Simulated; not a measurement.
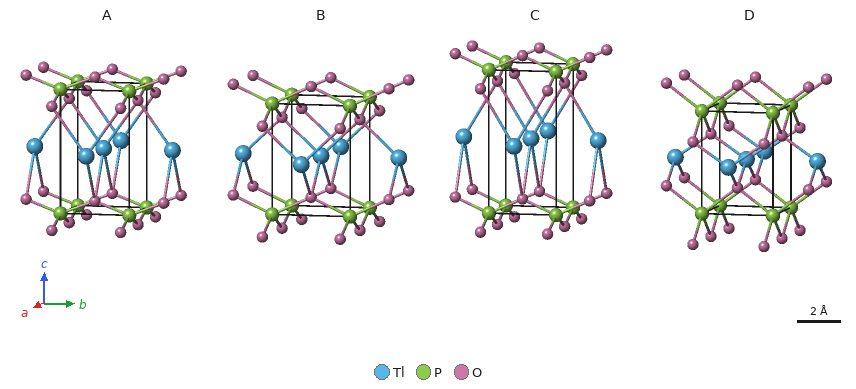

4 geometries from one relaxation of solid TlPO₂ (a generated structure, set up in P-4m2) (coarse preliminary run), in shuffled order. The picture is a ball-and-stick view of the cell of the calculation, seen slightly off an axis.

Computed with DFT PBE, scalar-relativistic, plane waves, PAW. Set-up: plane-wave cutoff 420 eV; k-point mesh 6 × 6 × 4; occupations gaussian; smearing width 0.1 eV; no spin polarisation; cell and atoms relaxed; force threshold 0.04 eV/Å; at most 70 steps.

### Put them in the order of the run, from the start to the converged end.

D, B, A, C. They are steps 0, 3, 9, 18, at +1182 meV per atom, +458 meV per atom, +108 meV per atom relative to the last. The largest moves relative to the cell, 1.05 Å, are those of O atoms. Tl and P stay in place. The drawn cell changes as follows: a = b 3.434 → 3.245 Å (−5.5 %), c 4.836 → 6.760 Å (+39.8 %); the volume changes by +24.8 %. Some distances before and after: O–Tl 2.068 → 3.120 Å, O–P 2.133 → 1.773 Å. Bond angles that change, for instance: P–O–P 107.2° → 132.4°, O–P–O 107.2° → 132.4°, O–P–O 110.6° → 99.4°. The space group stays P-4m2 (No. 115). The energy falls by 1182 meV per atom in 14 accepted moves (18 points after the start). The largest force component goes from 3 to 0.0018 eV/Å. The pressure goes from 29.93 to −0.01 GPa. The line search rejected the trial step at point 6 of the run, counted from 0. The SCF was repeated 3 times at an unchanged geometry on a basis and grid sized afresh for the cell, which shifted the energy by 50.3 meV per atom at most. The run took 79 s on 1 thread of Arm Neoverse V1, on a shared host, peak memory 0.36 GiB.
